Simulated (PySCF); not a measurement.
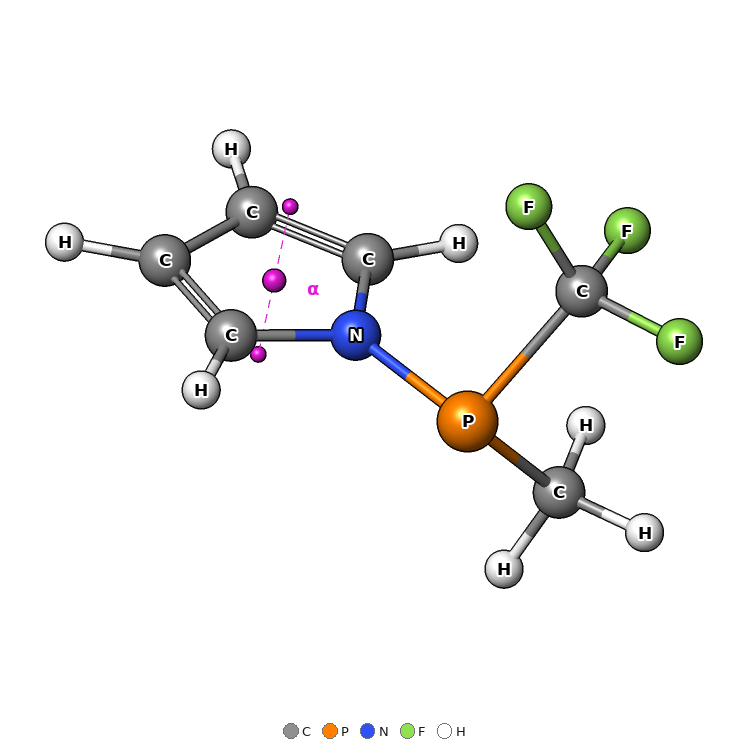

The small points mark where nucleus-independent chemical shifts (NICS) were computed: at the centre of each lettered ring and 1 Å above and below it. The geometry was computed by an optimisation with PBE0-D3(BJ)/def2-SVP. No frequency run is at hand to confirm it as a minimum. Method: GIAO PBE0/pcSseg-2 NMR shielding, non-relativistic, gas phase (PySCF 2.14.0).

Give NICS(0), NICS(1) and the out-of-plane component NICS(1)zz for each ring (means of the two sides).

```json
{"ring": "α", "members": "C4N", "NICS(0)": "−12.2", "NICS(1)": "−9.7", "NICS(1)zz": "−28.6"}
```

Values in ppm.

Question: What do the values say about the ring currents?

Answer: Ring α: diatropic, as in an aromatic ring. NICS is one index among several.

The PBE0/pcSseg-2 NMR shielding run behind this (18 atoms in its input) took 7.6 min of wall time on one thread of Intel Xeon at 2.5 GHz, with a peak memory of 2.6 GiB. The host was shared with other jobs.
